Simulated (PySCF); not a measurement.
# One shape, several levels: C3H5Cl (allyl chloride)

Aim: a comparison of 6 runs (B3LYP/def2-SVP, PBE/def2-SVP, SVWN5/def2-SVP, TPSS/def2-SVP, r2SCAN/def2-SVP, CCSD(T)/def2-SVP) of C3H5Cl (allyl chloride). The job is set up through a Python script.

The results are computed with PySCF 2.14.0.

2 further runs of the same task are left out: 2 set aside as unsound or not needed.

## Step 1: The structure to begin with

C3H5Cl has 9 atoms, charge 0, and is taken as a singlet. SMILES: `C=CCCl`. The C3–Cl4 distance was set to 3.231 Å, away from the relaxed value. At this shape a bond of the SMILES string is far longer than usual.

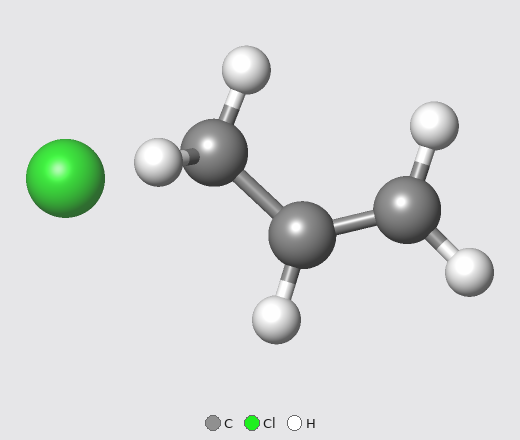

The structure, seen from a chosen angle (carbon grey, chlorine green, hydrogen white).

## Step 2: The energy at B3LYP/def2-SVP (run 1)

The input, geometry.xyz:

```xyz
9
C3H5Cl
C      0.083046     2.537917     0.203297
C      0.748606     1.394007     0.262757
C      0.458586     0.331217     1.255457
Cl    -0.392790    -2.419870    -0.209260
H      0.334156     3.301767    -0.522803
H     -0.737434     2.751347     0.881147
H      1.558816     1.191537    -0.432313
H     -0.361944     0.608737     1.915517
H      1.336136     0.085157     1.854197
```

The input, input.py:

```python
from pyscf import gto, dft

mol = gto.M(
    atom='geometry.xyz',
    spin=0,
    charge=0,
    verbose=4,
    max_memory=1860,
    basis='def2-svp',
)

mf = dft.RKS(mol)
mf.xc = 'b3lyp'
mf.conv_tol = 1e-10
mf.grids.level = 5
mf.kernel()
if not mf.converged:
    mf = mf.newton().run(mf.mo_coeff, mf.mo_occ)

e_final = mf.e_tot
print('E(%s) = %.9f' % ('B3LYP', e_final))
```

The run is started by

```sh
$ OMP_NUM_THREADS=1 python input.py
```

What it wrote:

```text
PySCF version 2.14.0

[... 85 lines left out ...]
converged SCF energy = -577.168701738547
E(B3LYP) = -577.168701739
```

Wall time 24 s (1 thread of Arm Neoverse V1, shared host); peak memory 0.43 GiB.

## Step 3: The energy at PBE/def2-SVP (run 2)

The input, input.py:

```python
from pyscf import gto, dft

molecule = gto.M(
    atom='''
C      0.156934     4.795968     0.384176
C      1.414660     2.634291     0.496539
C      0.866602     0.625909     2.372470
Cl    -0.742266    -4.572892    -0.395444
H      0.631463     6.239435    -0.987954
H     -1.393548     5.199292     1.665127
H      2.945735     2.251679    -0.816953
H     -0.683975     1.150346     3.619803
H      2.524931     0.160923     3.503925
''',
    spin=0,
    basis='def2-svp',
    charge=0,
    verbose=3,
    max_memory=1860,
    unit='bohr',
)

mf = dft.RKS(molecule, xc='pbe')
mf.conv_tol = 1e-10
mf.grids.level = 5
mf.kernel()
if not mf.converged:
    mf = mf.newton().run(mf.mo_coeff, mf.mo_occ)

energy = mf.e_tot
print(f'total energy: {energy:.8f} hartree')
```

The run is started by

```sh
$ OMP_NUM_THREADS=1 python input.py
```

What it wrote:

```text
converged SCF energy = -576.804315745027
total energy: -576.80431575 hartree
```

Wall time 32 s (1 thread of Arm Neoverse V1, shared host); peak memory 0.43 GiB.

Runs 3 to 5 aren't shown in full; the table further down has their settings and results.

## Step 4: A single-point energy at CCSD(T)/def2-SVP (run 6)

The input, run.py:

```python
from pyscf import gto, scf, cc

mol = gto.M(
    atom=[
    ('C', (0.083046, 2.537917, 0.203297)),
    ('C', (0.748606, 1.394007, 0.262757)),
    ('C', (0.458586, 0.331217, 1.255457)),
    ('Cl', (-0.392790, -2.419870, -0.209260)),
    ('H', (0.334156, 3.301767, -0.522803)),
    ('H', (-0.737434, 2.751347, 0.881147)),
    ('H', (1.558816, 1.191537, -0.432313)),
    ('H', (-0.361944, 0.608737, 1.915517)),
    ('H', (1.336136, 0.085157, 1.854197)),
],
    basis='def2-svp',
    verbose=4,
    max_memory=1860,
    charge=0,
)

calc0 = scf.RHF(mol)
calc0.conv_tol = 1e-10
calc0.kernel()
if not calc0.converged:
    calc0 = calc0.newton().run(calc0.mo_coeff, calc0.mo_occ)

mycc = cc.CCSD(calc0, frozen=8)
mycc.kernel()
e_t = mycc.ccsd_t()
e_tot = mycc.e_tot + e_t
print('E(%s) = %.9f' % ('CCSD(T)', e_tot))
```

The run is started by

```sh
$ OMP_NUM_THREADS=1 python run.py
```

What it wrote:

```text
PySCF version 2.14.0

[... 69 lines left out ...]
converged SCF energy = -575.608882345763
[... 12 lines left out ...]
Init t2, MP2 energy = -576.152934052327  E_corr(MP2) -0.544051706563955
[... 20 lines left out ...]
CCSD converged
[... 2 lines left out ...]
E(CCSD(T)) = -576.261488332
```

Run time: 35 s. Hardware: 1 thread of Arm Neoverse V1, shared host; peak memory 0.39 GiB.

## Step 5: The series

```csv
run,level,integration grid,frozen core orbitals,energy (Eh),dipole moment (D) of the reference,HOMO energy (eV),LUMO energy (eV),wall time
1,B3LYP/def2-SVP,5,–,-577.168702,6.58,-6.55,-4.77,24 s
2,PBE/def2-SVP,5,–,-576.804316,6.15,-5.51,-5.27,32 s
3,SVWN5/def2-SVP,5,–,-574.546856,6.04,-5.60,-5.41,21 s
4,TPSS/def2-SVP,5,–,-577.207307,6.50,-5.63,-5.25,58 s
5,r2SCAN/def2-SVP,5,–,-577.045420,6.70,-5.82,-5.38,54 s
6,CCSD(T)/def2-SVP,–,8,-576.261488,9.92,-8.48,-1.58,35 s
```

## Step 6: Summary of results

| quantity | value |
| --- | --- |
| run 6: total energy | -576.26149 Eh |
| run 6: dipole moment (Hartree–Fock density) | 9.92 D |
| run 6: HOMO energy (Hartree–Fock orbitals) | -8.48 eV |
| run 6: LUMO energy (Hartree–Fock orbitals) | -1.58 eV |
| run 6: HOMO–LUMO gap (Hartree–Fock orbitals) | 6.90 eV |
| run 6: correlation energy (8 core orbitals frozen) | -652.6 mEh |
| run 6: (T) correction | -45.43 mEh |
| run 6: T1 diagnostic | 0.065 |

What this shows: Over runs 1, 2, 3, 4, 5 the dipole moment (its size) runs from 6.04 D (SVWN5/def2-SVP) to 6.70 D (r2SCAN/def2-SVP). Over runs 1, 2, 3, 4, 5 the HOMO–LUMO gap runs from 0.19 eV (SVWN5/def2-SVP) to 1.78 eV (B3LYP/def2-SVP). Totals of different functionals can't be ranked against each other. In run 6 the T1 diagnostic is large, so a single reference may not serve. In runs 1, 2, 3, 4, 5, 6 a closed-shell determinant meets a far-stretched bond, which it describes badly. All runs together took 3.7 min, the longest 58 s.
